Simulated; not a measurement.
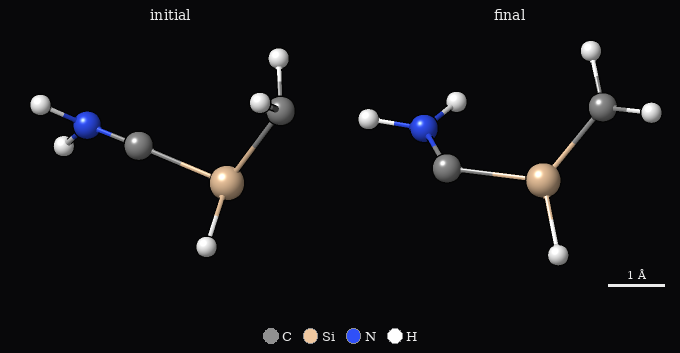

The structure of C2H5NSi before (left) and after (right) a relaxation, at one scale.

A ball-and-stick model, seen at a tilt.



Theory: RKS PBE-D4/def2-SVP. Set-up: force threshold 0.03 eV/Å; at most 250 steps.

Question: Summarise the run.

Answer: After 13 accepted moves (14 points after the start) the energy has fallen by 222.4 kJ/mol. The largest force component goes from 7.9 to 0.025 eV/Å. The line search rejected the trial step at point 10 of the run, counted from 0. An H atom moves most after the best rigid fit: 1.26 Å. By element the largest moves are H 1.26 Å, C 0.80 Å, Si 0.64 Å, N 0.09 Å. Among the contacts that change: C–Si 1.890 → 1.740 Å, C–N 1.205 → 1.304 Å, C–Si 1.788 → 1.835 Å, H–N 1.020 → 1.041 Å. Bond angles that change, for instance: Si–C–N 160.0° → 125.5°, C–Si–C 108.5° → 123.5°, H–N–H 97.9° → 112.4°.

Cost: the run behind this (9 atoms in its input) took 18 s on 2 threads of Arm Neoverse V2. Command: `dft run in.yaml --threads 2 --pin off --events-out ev --progress --plain --max-ram 4352MiB`. The host was shared, and the program was a development build.
